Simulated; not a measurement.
# 85SiO₂–15Na₂O (mol %) glass before and after relaxation

An 85SiO₂–15Na₂O (mol %) glass at 2.42 g/cm³. 141 atoms were melted at 4000 K with the pair potential of Pedone and co-workers (2006) and cooled to 300 K at 100 K/ps. After that the atoms were relaxed with RPBE in the fixed cell. At this density RPBE finds a pressure of 1.9 GPa: the cell would rather grow. The plots compare the cell that the potential left with the relaxed one, as smoothed shares.

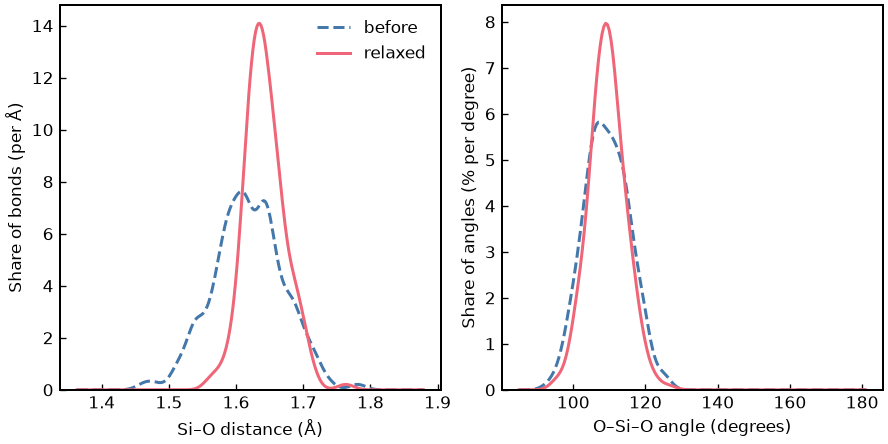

The mean Si–O bond goes from 1.618 to 1.643 Å, and its spread from 0.053 to 0.030 Å. The O–Si–O angles average 109.3° before and 109.4° after, with standard deviations of 6.2° and 5.0°. The relaxation frees 100 meV per atom; the start was a snapshot at 300 K, so about 39 meV of it is heat, and part of the first spread is thermal motion. No Si atom changes its number of O neighbours.

Values given without a source come from calculations.

Run times and hardware (RPBE, Na14Si40O87, 141 atoms, k-mesh 1×1×1, cutoff 420 eV), all on 4 threads of Intel Xeon Platinum 8259CL at 2.50GHz (Skylake/Cascade Lake), shared host:

| run | wall time |
| --- | --- |
| SCF | 25 s |
| relaxation of atoms | 4.8 min |
